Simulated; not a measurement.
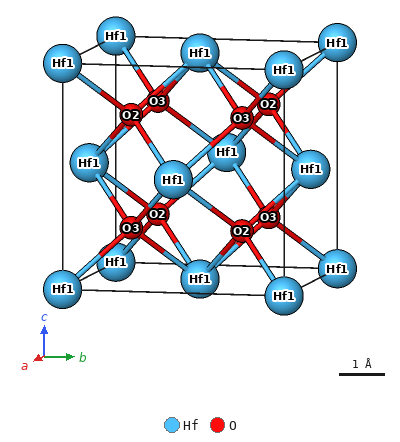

Figure 1. The structure (ball-and-stick view of the cell 4 times as large as that of the calculation, set on its symmetry axes, seen slightly off an axis; atoms are numbered from 1 in the order of the input). An atom can appear more than once, as a periodic image.

Single-point calculation of HfO₂

System: HfO₂ (Fm-3m, 3 atoms in the cell).
Method: DFT PBE, scalar-relativistic, plane waves, PAW, no spin polarisation.

The structure was built on a prototype by a generator; it need not be a known phase. Figures and captions count atoms from 1; the log counts them from 0 in places.

### The input
```yaml
crystal:
  lattice:
    - [0.0, 2.5575019374, 2.5575019374]
    - [2.5575019374, 0.0, 2.5575019374]
    - [2.5575019374, 2.5575019374, 0.0]
  atoms:
    - { symbol: Hf, position: [0.0, 0.0, 0.0] }
    - { symbol: O, position: [0.25, 0.25, 0.25] }
    - { symbol: O, position: [0.75, 0.75, 0.75] }
basis:
  ecutwfc: 420
kpoints:
  mp_grid: { grid: [6, 6, 6] }
hamiltonian:
  xc: pbe
scf:
  occupations: { method: gaussian, width: 0.1 }
output:
  forces: true
  stress: true
  eigenvalues: true
```

Run on 2 threads of Intel Xeon (Granite Rapids), 96 GiB of memory available, shared host.

Launched with:
```bash
dft run input.yaml --threads 2 --pin off --max-ram 5120MiB --backend cpu --events-out ev --progress --plain --runs-dir out
```

### What the program printed
```
Engine: dft, x86_64-unknown-linux-gnu
Pseudopotentials: kind: paw
Pseudopotential: Hf, paw, valence charge 26, recommended cutoff 420 eV (normal), Hf.paw
Pseudopotential: O, paw, valence charge 6, recommended cutoff 420 eV (normal), O.paw
Functional definition: PBE
  parameter kappa = 0.804
  parameter beta = 0.06672455060314922
  exchange = pbe_x(kappa = kappa, mu = beta*pi^2/3)
  correlation = pbe_c(beta = beta)
Crystal: 3 atoms, lattice volume = 33.456 Å³
Basis set: ecut = 420 eV, 645 PW (Γ), exchange–correlation on 50×50×50 points (8 copies of the dense FFT grid, shifted against one another)
Bands: 23, of which v1, the nominal top of the filled ones, is band 19 counted from 1 (18 counted from 0)
Symmetry: 48 space group operations
Space group: Fm-3m (ITA 225), of the structure as read, at distance tolerance 3.2e-5 Å
k-points: 16 of 216
Non-local potential: Hf, projectors of the file, l = 0: 3, l = 1: 2, l = 2: 2, l = 3: 3
Non-local potential: O, projectors of the file, l = 0: 2, l = 1: 2, l = 2: 1
PAW form: soft (Blöchl's): semilocal exchange-correlation on the pseudo side does not see the compensation charge
PAW one-centre angular grid: Hf, 590 points (default); XC on 64 Gauss nodes
PAW one-centre angular grid: O, 110 points (default); XC on 64 Gauss nodes
Initial density: superposition of atomic densities (neutral atoms: chi_scale 0, normalization atom), corrected by the library's trained network
Initial wavefunctions: pseudopotential atomic-orbital guess
Functional: x = pbe(κ = 0.804, μ = 0.2195149727645171), c = pbe(β = 0.06672455060314922)
SCF iter   1: F=—  HF=-16861.406411 eV  |F-HF|=—  |Δ(HF+E_count)|=         —  Δρ=2.41e-3  dr2=1.41e-3  ethr=1.77e-3  ⟨swp⟩=4.2  Hψ=1331  notcnv=0
preconditioner: auto → none  [insulator: Δε(μ)=3.739 eV  Ē_g=18.152 eV  σ=0.100 eV  W_gap=1.00  n_scr=14 (ndim 8)  ℏωp=38.5 eV  f_vac=0.066  D(μ)=0.00/eV (n_scr^D=0)  ε∞_Penn≈5.5]
SCF iter   2: F=—  HF=-16861.407354 eV  |F-HF|=—  |Δ(HF+E_count)|=   9.42e-4  Δρ=1.84e-3  dr2=8.18e-4  ethr=3.70e-6  ⟨swp⟩=2.0  Hψ=762  notcnv=0
SCF iter   3: F=—  HF=-16861.407243 eV  |F-HF|=—  |Δ(HF+E_count)|=   1.11e-4  Δρ=6.76e-4  dr2=5.72e-5  ethr=2.15e-6  ⟨swp⟩=2.0  Hψ=530  notcnv=0
SCF iter   4: F=—  HF=-16861.407521 eV  |F-HF|=—  |Δ(HF+E_count)|=   2.78e-4  Δρ=1.23e-4  dr2=4.22e-6  ethr=1.50e-7  ⟨swp⟩=2.0  Hψ=653  notcnv=0
SCF iter   5: F=—  HF=-16861.407520 eV  |F-HF|=—  |Δ(HF+E_count)|=   8.18e-7  Δρ=5.57e-5  dr2=6.82e-7  ethr=1.11e-8  ⟨swp⟩=2.5  Hψ=547  notcnv=0
SCF iter   6: F=-16861.407520 eV  HF=-16861.407520 eV  |F-HF|=4.72e-8  |Δ(HF+E_count)|=   1.04e-7  Δρ=1.55e-5  dr2=4.01e-8  ethr=2.63e-10  ⟨swp⟩=3.9  Hψ=1655  notcnv=0
SCF 1 converged in 6 iterations: F = -16861.407520 eV  dr2 = 4.01e-8
  greatest PAW one-centre occupation: 0.999 electrons in one spin orbital (limit 2), on the Hf atom at site 0 (counted from 0), in its partial waves of l = 3
```

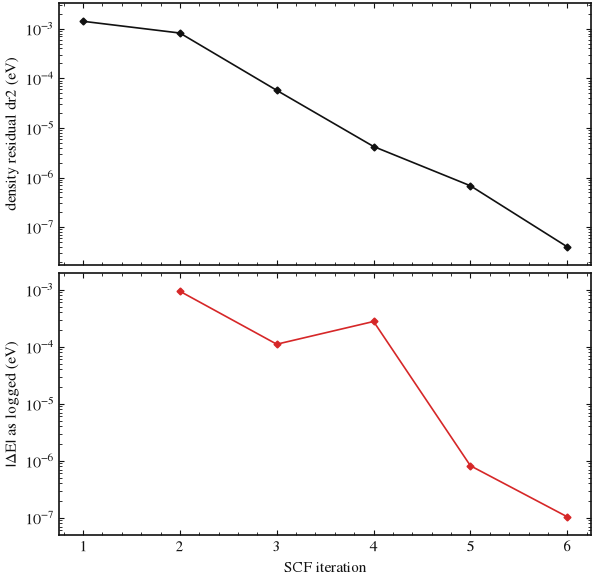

Figure 2. Convergence of the self-consistent field: density residual dr2 and size of the energy change against the SCF iteration. The residual falls at every step.

```
SCF converged after 6 iterations
Free energy (F): -16861.407520 eV
Harris-Foulkes:  -16861.407520 eV  (|F-HF|=4.72e-8)
Internal energy: -16861.407520 eV  (E = F + TS)
E sigma→0 (E₀):  -16861.407520 eV
Fermi energy:    17.385013 eV
--- Per-component energies (eV) ---
  E_band       = 31.847647
  E_kinetic    = 769.824162
  E_local      = -5811.766748  (includes V_loc(G=0)·N_el)
  E_nonlocal   = -1147.590537
  E_hartree    = 2659.728049
  E_xc         = -447.324669
  E_vxc        = -454.250299  (∫ρ·V_xc dr)
  E_paw        = -7242.179848  (= ΣΔE_a)
  E_vpaw       = 1356.165879  (= ΣTr[D̂ρ^β])
  E_aug_tail   = 0.004955  (compensation charges beyond the density's cutoff)
  E_ewald      = -5642.102885
  E_smearing   = -0.000000  (= −TS)
  E_closure    = 0.000000  (closes the sum)
  Σ components = -16861.407520   (vs F -16861.407520, Δ=0.00e0)
--- Forces (eV/Å), atoms counted from 1 ---
  atom   1  Hf     0.00000000     0.00000000    -0.00000000
  atom   2  O     -0.00000000     0.00000000    -0.00000000
  atom   3  O     -0.00000000     0.00000000     0.00000000
  max |Σ_I F_I| component: 5.78e-19 eV/Å
--- Stress (GPa, compression-positive) ---
       -2.461973       0.000000      -0.000000
        0.000000      -2.461973       0.000000
       -0.000000       0.000000      -2.461973
  P = ⅓ Tr σ = -2.4620 GPa (-24.620 kbar)
--- Band table (eV; the first three rows and the last of 16) ---
  k-point 0: bands = ["-45.6329", "-14.1575", "-14.1575", "-14.1575", "-3.0842", "-0.3481", "4.4655", "4.4655", "4.4655", "4.5269", "4.5269", "4.5269", "4.7218", "10.2960", "10.2960", "10.2960", "14.9189", "14.9189", "14.9189", "19.3478", "19.3478", "21.1023", "25.6339"]
  k-point 1: bands = ["-45.6299", "-14.2605", "-14.1689", "-14.1689", "-2.7544", "-0.5709", "4.4704", "4.4704", "4.4722", "4.5185", "4.5185", "4.5271", "4.6550", "10.5509", "10.5509", "10.9874", "14.1720", "14.4750", "14.4750", "19.7737", "19.7737", "22.0533", "24.6429"]
  k-point 2: bands = ["-45.6239", "-14.4560", "-14.1916", "-14.1916", "-2.1284", "-0.9036", "4.4762", "4.4762", "4.4905", "4.5077", "4.5077", "4.5276", "4.5686", "11.0665", "11.0665", "12.2791", "12.9984", "13.8808", "13.8808", "20.1188", "20.1188", "22.2129", "24.7293"]
  k-point 15: bands = ["-45.6168", "-14.4983", "-14.3471", "-14.2707", "-1.3280", "-1.1694", "4.4883", "4.4941", "4.4947", "4.4967", "4.5000", "4.5081", "4.5289", "9.7731", "11.2094", "12.5389", "13.4745", "14.0889", "15.3771", "19.8960", "20.7525", "22.1133", "22.7877"]
```

### Key numbers

| quantity | value |
| --- | --- |
| outcome | converged |
| space group (tolerance 0.01 Å) | Fm-3m (225) |
| electrons treated | 38 |
| free energy | −16861.4075 eV |
| Fermi energy | 17.385 eV |
| gap on the k-point mesh | 3.72 eV |
| pressure | −2.46 GPa |
| largest force (length of the vector) | under 0.001 eV/Å |
| wall time | 0.52 s (CPU time 0.72 s) |
| peak memory | 0.35 GiB |

### Remarks

Spin–orbit coupling is left out, which matters for Hf.
